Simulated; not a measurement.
Input

```
crystal:
  periodic: [false, false, false]
  atoms:
    - {symbol: C, position_ang: [-1.609836, 0.173465, 1.058131]}
    - {symbol: N, position_ang: [-0.291053, -0.133492, 0.577795]}
    - {symbol: C, position_ang: [0.371204, -1.142153, 1.359677]}
    - {symbol: In, position_ang: [0.453053, 0.583374, -1.145995]}
    - {symbol: N, position_ang: [2.294727, 0.173224, -1.858159]}
    - {symbol: O, position_ang: [-0.584087, 1.975682, -2.114791]}
    - {symbol: H, position_ang: [-1.584645, 0.546245, 2.094085]}
    - {symbol: H, position_ang: [-2.274330, -0.705693, 1.049660]}
    - {symbol: H, position_ang: [-2.084720, 0.946084, 0.447771]}
    - {symbol: H, position_ang: [1.380374, -1.334967, 0.986824]}
    - {symbol: H, position_ang: [0.468275, -0.833593, 2.412333]}
    - {symbol: H, position_ang: [-0.172831, -2.100724, 1.356239]}
    - {symbol: H, position_ang: [2.616871, -0.774145, -1.716725]}
    - {symbol: H, position_ang: [2.416841, 0.407370, -2.834159]}
    - {symbol: H, position_ang: [-1.399851, 2.219333, -1.672695]}
basis:
  gaussian: {orbitals: def2-TZVPP}
hamiltonian: {xc: pbe0, dispersion: d4}
output: {orbitals: {seedname: orbitals}}
```

Command:

```sh
dft run in.yaml --threads 2 --pin off --events-out ev --progress --plain --max-ram 32768MiB --backend cuda --devices 0, --max-vram 18GiB
```

Geometry: PBE0-D4/def2-TZVP; core potentials replace the inner electrons of In.

Method: RKS PBE0-D4/def2-TZVPP.

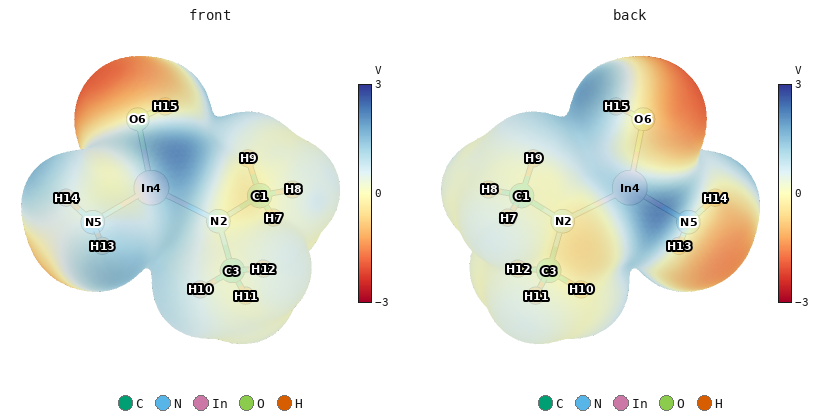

C2H9InN2O (SMILES C[N](C)[In]([NH2])[OH]). The electrostatic potential painted on the density surface at 0.002 e/bohr³, seen from the front and from behind; the colour scale runs from red (negative) to blue (positive).

Which sites attract a positive test charge, and which a negative one?

Answer. A positive charge is drawn to the negative regions and a negative charge to the positive ones. The most negative region (about −1.9 V) lies over O6, the most positive (about +2.2 V) over In4. O6 is a likely acceptor of a hydrogen bond.

The PBE0-D4/def2-TZVPP single point behind this (15 atoms in its input) took 4.4 s of wall time on one NVIDIA H100 GPU, with 2 threads of AMD EPYC 7R13. The host and GPU were shared with other jobs. The program was a development build.
